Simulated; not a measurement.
# C4H7B (SMILES C#CB(C)C): HF/3-21G

Aim: the vertical ionisation energy of C4H7B at HF/3-21G, from 2 runs. 

The calculation is run with an electronic-structure code.

33 further runs of the same task are left out: 33 set aside as unsound or not needed. Runs told in other sessions of the task aren't counted.

## 1. The system as given

The species is C4H7B (12 atoms), meant as a singlet with charge 0. As SMILES, `C#CB(C)C`. The shape is that of a PBE0-D4/def2-TZVP optimisation.

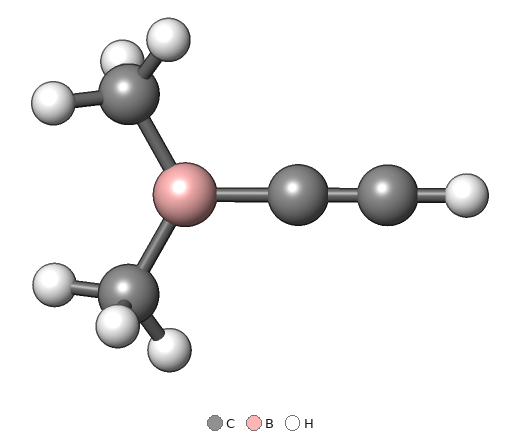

The structure, seen from a chosen angle (carbon grey, boron pink, hydrogen white).

## 2. The energy at HF/3-21G

The input, run.yaml:

```yaml
crystal:
  periodic: [false, false, false]
  atoms:
    - {symbol: C, position_ang: [-0.661600, 2.532300, 0.484500]}
    - {symbol: C, position_ang: [-0.357900, 1.383300, 0.266900]}
    - {symbol: B, position_ang: [0.024200, -0.067500, -0.009200]}
    - {symbol: C, position_ang: [-0.665800, -1.205600, 0.811900]}
    - {symbol: C, position_ang: [1.094600, -0.379000, -1.106000]}
    - {symbol: H, position_ang: [-0.929800, 3.545600, 0.676300]}
    - {symbol: H, position_ang: [-0.078400, -2.125800, 0.854900]}
    - {symbol: H, position_ang: [-1.592200, -1.454800, 0.272500]}
    - {symbol: H, position_ang: [-0.970700, -0.909700, 1.817200]}
    - {symbol: H, position_ang: [2.071000, -0.357100, -0.598500]}
    - {symbol: H, position_ang: [1.148800, 0.363300, -1.904000]}
    - {symbol: H, position_ang: [0.995000, -1.380100, -1.532400]}
basis:
  gaussian:
    orbitals: 3-21G.json
hamiltonian:
  xc: hf
accuracy: high
output: {orbitals: {seedname: orbitals}}
```

The basis set 3-21G is read from a file made from the Basis Set Exchange's data (not shown).

Launch:

```
$ dft run run.yaml --threads 1 --pin off --max-ram 2610MiB --events-out events.jsonl --progress --plain --runs-dir runs
```

The program printed:

```text
Warning: RAYON_NUM_THREADS=1 ignored (pool sized by the plan → 1); use --threads N
Functional definition: HF
  name "HF"
  exchange = exact_x
  correlation = 0
1450 factors; integrals over basis functions are off by at most 3.6e-9 eV
mean field evaluation 1: about -4873.6303 eV, gradient 2.9e1 eV
mean field evaluation 2: about -4874.0138 eV, gradient 2.9e1 eV
mean field evaluation 4: about -4876.3487 eV, gradient 4.3e0 eV
mean field evaluation 8: about -4876.4009 eV, gradient 7.3e-4 eV
mean field -4876.40087673 eV, -179.2044268767 hartree, gradient 2.2e-8 eV, S^2 0.000000; 0 other end points of the search recorded, 0 dependent functions left out
reference -4876.40087673 eV, -179.2044268767 hartree; 18, 18 occupied and 41, 41 virtual orbitals, 1450 factors
Total energy: -4876.40087673 eV, -179.2044268767 hartree
```

Wall time 0.89 s (1 thread of Arm Neoverse V2, shared host); peak memory 0.13 GiB.

## 3. The doublet cation

The input, input.yaml:

```yaml
basis:
  gaussian: {orbitals: 3-21G.json}
crystal:
  periodic: [false, false, false]
  atoms:
    - symbol: C
      position_ang: [-0.661600, 2.532300, 0.484500]
    - symbol: C
      position_ang: [-0.357900, 1.383300, 0.266900]
    - symbol: B
      position_ang: [0.024200, -0.067500, -0.009200]
    - symbol: C
      position_ang: [-0.665800, -1.205600, 0.811900]
    - symbol: C
      position_ang: [1.094600, -0.379000, -1.106000]
    - symbol: H
      position_ang: [-0.929800, 3.545600, 0.676300]
    - symbol: H
      position_ang: [-0.078400, -2.125800, 0.854900]
    - symbol: H
      position_ang: [-1.592200, -1.454800, 0.272500]
    - symbol: H
      position_ang: [-0.970700, -0.909700, 1.817200]
    - symbol: H
      position_ang: [2.071000, -0.357100, -0.598500]
    - symbol: H
      position_ang: [1.148800, 0.363300, -1.904000]
    - symbol: H
      position_ang: [0.995000, -1.380100, -1.532400]
output: {orbitals: {seedname: orbitals}}
total_charge: 1
accuracy: high
hamiltonian: {xc: hf}
magnetization: {spin_polarized: true, initial_magnetization: 1}
```

The basis set 3-21G is read from a file made from the Basis Set Exchange's data (not shown).

Launch:

```
$ dft run input.yaml --threads 1 --pin off --max-ram 2610MiB --events-out events.jsonl --progress --plain --runs-dir runs
```

The program printed:

```text
Warning: RAYON_NUM_THREADS=1 ignored (pool sized by the plan → 1); use --threads N
[... 4 set-up lines as earlier in the session ...]
1450 factors; integrals over basis functions are off by at most 3.6e-9 eV
mean field evaluation 1: about -4863.1922 eV, gradient 2.5e1 eV
mean field evaluation 2: about -4863.5852 eV, gradient 2.5e1 eV
mean field evaluation 4: about -4866.9837 eV, gradient 3.3e0 eV
mean field evaluation 8: about -4867.1980 eV, gradient 5.7e-1 eV
mean field evaluation 16: about -4867.2164 eV, gradient 1.1e-5 eV
mean field evaluation 32: about -4867.0605 eV, gradient 4.8e-1 eV
mean field evaluation 64: about -4867.1818 eV, gradient 6.1e-1 eV
mean field evaluation 96: about -4866.0193 eV, gradient 6.3e0 eV
mean field evaluation 128: about -4866.7289 eV, gradient 8.4e-1 eV
mean field evaluation 160: about -4867.2164 eV, gradient 6.0e-4 eV
mean field -4867.21644243 eV, -178.8669051414 hartree, gradient 2.7e-8 eV, S^2 0.772548; 4 other end points of the search recorded, 0 dependent functions left out
reference -4867.21644243 eV, -178.8669051414 hartree; 18, 17 occupied and 41, 42 virtual orbitals, 1450 factors
Total energy: -4867.21644243 eV, -178.8669051414 hartree
```

Wall time 3.6 s (1 thread of Arm Neoverse V2, shared host); peak memory 0.2 GiB.

## 4. Results

Level: HF/3-21G.

| quantity | value |
| --- | --- |
| singlet C4H7B: total energy | -179.20443 Eh |
| singlet C4H7B: HOMO energy | -10.43 eV |
| singlet C4H7B: LUMO energy | 2.69 eV |
| singlet C4H7B: HOMO–LUMO gap | 13.12 eV |
| doublet cation: total energy | -178.86691 Eh |
| doublet cation: HOMO energy (highest over α and β) | -17.47 eV |
| doublet cation: LUMO energy (lowest over α and β) | -7.99 eV |
| doublet cation: ⟨S²⟩ | 0.773 |
| vertical ionisation energy (to the doublet cation) | 9.184 eV |

**Reading.** The vertical ionisation energy comes to 9.18 eV (212 kcal/mol). −ε(HOMO) before ionisation, 10.43 eV, is 1.25 eV above this ionisation energy.
